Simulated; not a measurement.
# Hf(0001) / 1 layer Zr(0001) / Hf(0001): conductance against the plane-wave cutoff, part 2 of 2

A convergence study of Hf(0001) / 1 layer Zr(0001) / Hf(0001) over the plane-wave cutoff.

unnamed code; plane-wave DFT, PBE, PAW files; ballistic transport by layer matching (Landauer), zero bias.

So far: Starting point; Rung 1; Rung 2; Rung 3; Rung 4; Rung 5.

## 7. Rung 6

This rung of a ladder sets the plane-wave cutoff to 420 eV.

File input.yaml:

```yaml
crystal:
  lattice:
    - [3.1967, 0.0, 0.0]
    - [-1.59835, 2.7684234083, 0.0]
    - [0.0, 0.0, 25.3907502685]
  atoms:
    - { symbol: Hf, position: [0.3333333333, 0.6666666667, 0.0497996312] }
    - { symbol: Hf, position: [0.6666666667, 0.3333333333, 0.1493988937] }
    - { symbol: Hf, position: [0.3333333333, 0.6666666667, 0.2489981561] }
    - { symbol: Hf, position: [0.6666666667, 0.3333333333, 0.3485974186] }
    - { symbol: Zr, position: [0.3333333333, 0.6666666667, 0.4502003688] }
    - { symbol: Hf, position: [0.6666666667, 0.3333333333, 0.5518033189] }
    - { symbol: Hf, position: [0.3333333333, 0.6666666667, 0.6514025814] }
    - { symbol: Hf, position: [0.6666666667, 0.3333333333, 0.7510018439] }
    - { symbol: Hf, position: [0.3333333333, 0.6666666667, 0.8506011063] }
    - { symbol: Hf, position: [0.6666666667, 0.3333333333, 0.9502003688] }
kpoints:
  mp_grid: { grid: [11, 11, 2] }
hamiltonian:
  xc: pbe
scf:
  occupations: { method: fermi_dirac, width: 0.1 }
output:
  transmission:
    leads: [[0, 2]]
    kmesh: [18, 18]
    e_range: [-0.27, 0.27]
    de: 0.036
basis:
  ecutwfc: 420
```

Started as:

```bash
dft run input.yaml --threads 4 --pin off --max-ram 8192MiB --backend cpu --events-out ev --progress --plain --runs-dir out
```

Numbers of over 12 decimals in the logs are rounded to 6 here.

What it wrote:

```text
[...]
Crystal: 10 atoms, lattice volume = 224.704 Å³
Basis set: ecut = 420 eV, 4453 PW (Γ)
Bands: 148, of which v1, the nominal top of the filled ones, is band 123 counted from 1 (122 counted from 0)
Symmetry: 12 space group operations
[...]
k-points: 32 of 242 (time reversal used)
[...]
SCF iter   1: F=—  HF=-145676.233196 eV  |F-HF|=—  |Δ(HF+E_count)|=         —  Δρ=3.41e-3  dr2=1.30e-1  ethr=1.77e-3  ⟨swp⟩=4.6  Hψ=13540  notcnv=0  defer=41
[...]
SCF iter   8: F=-145676.232096 eV  HF=-145676.232096 eV  |F-HF|=9.69e-8  |Δ(HF+E_count)|=   3.12e-7  Δρ=4.42e-6  dr2=5.97e-8  ethr=4.07e-11  ⟨swp⟩=6.9  Hψ=19240  notcnv=0
SCF 1 converged in 8 iterations: F = -145676.232096 eV  dr2 = 5.97e-8
[...]
transmission: 133 of 1258 steps passed
transmission: 253 of 1258 steps passed
[...]
transmission: 1258 of 1258 steps passed
SCF converged after 8 iterations
Free energy (F): -145676.232096 eV
[...]
Internal energy: -145675.940927 eV  (E = F + TS)
E sigma→0 (E₀):  -145676.086511 eV
Entropy (-TS):   -0.291169 eV (-29.117 meV/atom)
Fermi energy:    19.267758 eV
[...]
--- Band table (eV; the first three rows and the last of 32) ---
  k-point 0: bands = [... 119 lower, 19.9542, 20.1658, 20.1658, 20.2503, 20.2503, 20.2741, 20.2741, 20.3008, ... 21 higher]
  k-point 1: bands = [... 119 lower, 19.9919, 20.1024, 20.1618, 20.1618, 20.2367, 20.2367, 20.3001, 20.3001, ... 21 higher]
  k-point 2: bands = [... 119 lower, 19.6219, 19.8208, 19.9036, 19.9141, 20.0405, 20.0817, 20.3507, 20.3924, ... 21 higher]
  k-point 31: bands = [... 119 lower, 17.9503, 17.9879, 18.1623, 18.2399, 19.0584, 19.0744, 19.2424, 19.2896, ... 21 higher]
--- Transmission ---
  basis      : 85 plane waves across, 34 finite elements along
  points     : 37, standing for a mesh of 18 x 18
[...]
filled         : 24.4 meV under the level at which it is neutral
    channels       : 6.481481e-1 a spin
[...]
slowest decay  : 0.0130 /Å at (0.2222, 0.2222)
  junction   : crystal 0 to crystal 0, -0.70 to 19.63 Å
    transmission   : 5.839500e-1 a spin
[...]
resistance     : 2.0073e-4 Ω µm² beyond half of each lead's own
```

The job ended after 58 s (4 threads of Arm Neoverse V2, shared host; peak memory 1.4 GiB; 3.6 min of CPU time).

Numbers from this step:

| Property | Result |
| --- | --- |
| free energy | -145676.2321 eV |
| energy at zero smearing | -145676.0865 eV |
| Fermi energy | 19.27 eV |
| cell area | 8.850 Å² |
| step of the lead's potential | 5.1 meV |
| ballistic conductance of the lead | 5.72e14 S/m² |
| estimated errors of the lead's conductance | 0, 12.4, 2.4 % (band edges, k-mesh, distance from neutral) |
| lead conductance per cell | 0.6529 G₀ |
| conductance of the junction | 5.13e14 S/m² |
| junction conductance per cell | 0.5858 G₀ |
| estimated errors of the junction's conductance | 0.6, 0.9, 12.8, 2.4, 2.2 % (energy step, band edges, k-mesh, leads' steps, distance from neutral) |
| area resistance that the stack adds (contact term taken off, spin by spin) | 0.2007 fΩ m² |

Per spin. Table of transmission, zone mean by energy, zero at the Fermi level:

```csv
energy (eV),"transmission, zone mean"
-0.270,0.426
-0.234,0.481
-0.198,0.555
-0.162,0.603
-0.126,0.633
-0.090,0.609
-0.054,0.540
-0.018,0.565
0.018,0.584
0.054,0.618
0.090,0.617
0.126,0.663
0.162,0.728
0.198,0.678
0.234,0.728
0.270,0.789
```

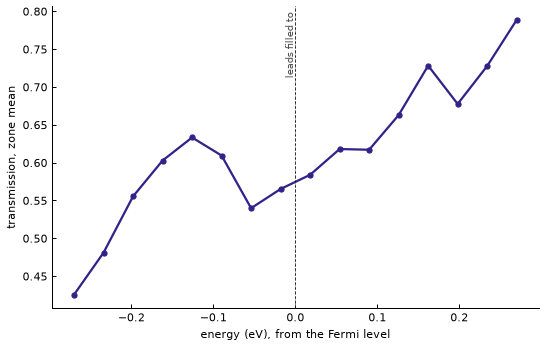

Transmission, zone mean, plotted against energy.

The lead's potential steps by 5.1 meV from period to period, small in itself. The program estimates the junction's conductance to 13 % from the k-mesh, 2.2 % from the leads' distance from neutral and 2.4 % from their steps.

## 8. Rung 7

This rung of a ladder sets the plane-wave cutoff to 500 eV.

Changes to input.yaml since step 7:

```diff
@@ -29,2 +29,2 @@
 basis:
-  ecutwfc: 420
+  ecutwfc: 500
```

What it wrote:

```text
[...]
Crystal: 10 atoms, lattice volume = 224.704 Å³
Basis set: ecut = 500 eV, 5703 PW (Γ)
Bands: 148, of which v1, the nominal top of the filled ones, is band 123 counted from 1 (122 counted from 0)
Symmetry: 12 space group operations
[...]
k-points: 32 of 242 (time reversal used)
[...]
--- Transmission ---
  basis      : 91 plane waves across, 36 finite elements along
  points     : 37, standing for a mesh of 18 x 18
[...]
filled         : 24.4 meV under the level at which it is neutral
    channels       : 6.481481e-1 a spin
[...]
slowest decay  : 0.0134 /Å at (0.2222, 0.2222)
  junction   : crystal 0 to crystal 0, -0.70 to 19.63 Å
    transmission   : 5.838112e-1 a spin
[...]
resistance     : 2.0090e-4 Ω µm² beyond half of each lead's own
[key lines of the parts left out:]
SCF converged after 9 iterations
Free energy (F): -145676.241370 eV
Fermi energy:    19.267325 eV
```

It took 77 s on 4 threads; peak memory 1.7 GiB; 4.7 min of CPU time.

This step gave:

```yaml
free_energy: -145676.2414 eV
energy_at_zero_smearing: -145676.0958 eV
junction_conductance_per_cell: 0.5857 G₀
estimated_errors_of_the_junction_s_conductance: 0.4, 0.8, 12.8, 2.4, 2.2 % (energy step, band edges, k-mesh, leads' steps, distance from neutral)
area_resistance_that_the_stack_adds_contact_term_taken_off_spin_by_spin: 0.2009 fΩ m²
```

Per spin. Table of transmission, zone mean by energy, zero at the Fermi level:

```csv
energy (eV),"transmission, zone mean"
-0.270,0.425
-0.234,0.481
-0.198,0.555
-0.162,0.603
-0.126,0.633
-0.090,0.609
-0.054,0.540
-0.018,0.565
0.018,0.584
0.054,0.618
0.090,0.616
0.126,0.663
0.162,0.728
0.198,0.677
0.234,0.727
0.270,0.789
```

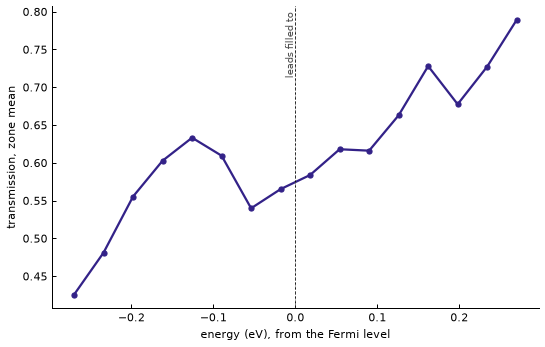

Transmission, zone mean against energy.

The conductance of the junction is 5.1e14 S/m², 0.0097 % under the 5.1e14 S/m² of the last finished run, within the error estimates, leads' steps apart, of 13 and 13 %.

## 9. Rung 8

This rung of a ladder sets the plane-wave cutoff to 600 eV.

Changes to input.yaml since step 8:

```diff
@@ -29,2 +29,2 @@
 basis:
-  ecutwfc: 500
+  ecutwfc: 600
```

What it wrote:

```text
[...]
Crystal: 10 atoms, lattice volume = 224.704 Å³
Basis set: ecut = 600 eV, 7505 PW (Γ)
Bands: 148, of which v1, the nominal top of the filled ones, is band 123 counted from 1 (122 counted from 0)
Symmetry: 12 space group operations
[...]
k-points: 32 of 242 (time reversal used)
[...]
--- Transmission ---
  basis      : 109 plane waves across, 38 finite elements along
  points     : 37, standing for a mesh of 18 x 18
[...]
filled         : 24.5 meV under the level at which it is neutral
    channels       : 6.481481e-1 a spin
[...]
slowest decay  : 0.0135 /Å at (0.2222, 0.2222)
  junction   : crystal 0 to crystal 0, -0.70 to 19.63 Å
    transmission   : 5.837991e-1 a spin
[...]
resistance     : 2.0092e-4 Ω µm² beyond half of each lead's own
[key lines of the parts left out:]
SCF converged after 9 iterations
Free energy (F): -145676.243161 eV
Fermi energy:    19.267246 eV
```

Wall time 1.9 min (4 threads); peak memory 2.2 GiB; 6.9 min of CPU time.

Numbers from this step:

- free energy: -145676.2432 eV
- energy at zero smearing: -145676.0976 eV
- estimated errors of the junction's conductance: 0.4, 0, 12.8, 2.4, 2.2 % (energy step, band edges, k-mesh, leads' steps, distance from neutral)

The conductance of the junction is 5.1e14 S/m², 0 % under the 5.1e14 S/m² of the last finished run, within the error estimates, leads' steps apart, of 13 and 13 %.

## 10. Cost and result by level

Times are for 4 threads of Arm Neoverse V2, shared host. Results by setting:

```csv
no.,rung (eV),conductance of the junction (S/m²),"area resistance that the stack adds (contact term taken off, spin by spin) (fΩ m²)",time,memory (GiB)
1,420,5.13e14,0.2007,58 s,1.4
2,500,5.13e14,0.2009,77 s,1.7
3,600,5.13e14,0.2009,1.9 min,2.2
```

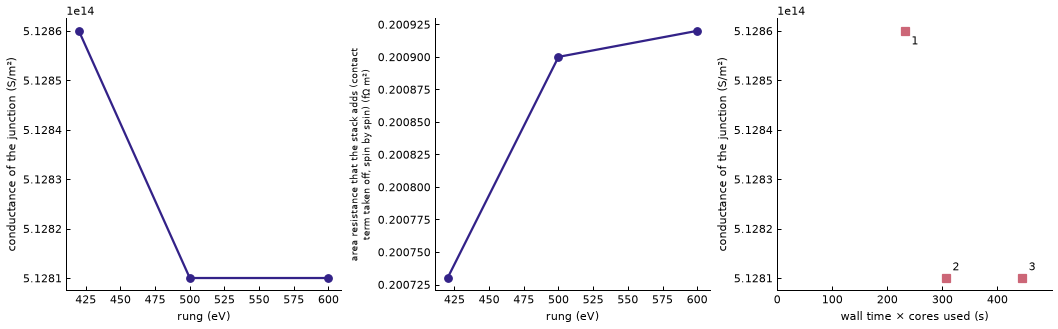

The series as plots; the last panel sets the first result against cost, with the runs numbered as in the table.

The runs together. Table of transmission, zone mean, 420 = 500 = 600 by energy, zero at the Fermi level:

```csv
energy (eV),"transmission, zone mean, 420 = 500 = 600"
-0.270,0.426
-0.234,0.481
-0.198,0.555
-0.162,0.603
-0.126,0.633
-0.090,0.609
-0.054,0.540
-0.018,0.565
0.018,0.584
0.054,0.618
0.090,0.617
0.126,0.663
0.162,0.728
0.198,0.678
0.234,0.728
0.270,0.789
```

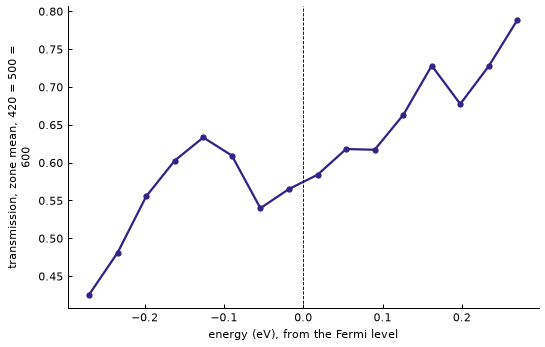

Transmission, zone mean, 420 = 500 = 600, plotted against energy.

## 11. Results

| Property | Result |
| --- | --- |
| conductance, plane-wave cutoff 420 | 0.5129×10¹⁵ S/m² |
| conductance, plane-wave cutoff 500 | 0.5128×10¹⁵ S/m² |
| conductance, plane-wave cutoff 600 | 0.5128×10¹⁵ S/m² |

Over the ladder the conductance spans 83 %. Distance from the last rung (600, 1.9 min): 150: 83 % in 24 s; 200: 8.0 % in 29 s; 250: 0.55 % in 33 s; 300: 0.12 % in 40 s; 360: 0.039 % in 54 s; 420: 0.0098 % in 58 s; 500: 0 % in 77 s. From 250 on, every rung lies within 2 % of the last, at 30 % of its time. That rung is coarser than advised, so other results of it aren't to be trusted. The area resistance, a difference of two terms and so more sensitive, spans 0.201 to 0.201 fΩ m² over the rungs at advised settings. The last rung is a reference, not a proven limit, and errors from the settings that all rungs share don't show in this ladder. Spin-orbit coupling is left out, which matters for Hf. Among the rungs at advised settings, the program's error estimate for the conductance, leads' steps apart, is near 13 %. Zr(0001) is compressed by 1.1 % in plane to fit Hf(0001).

[Logs are printed without paths, hosts, clocks, repeated set-up lines and the standing remarks that a program may print on its own settings, such as how far it seeks lower states.]

[Hosts, paths, dates, database ids (printed as entryN), source tags and the programs' standing remarks are cut or masked in the printed files.]
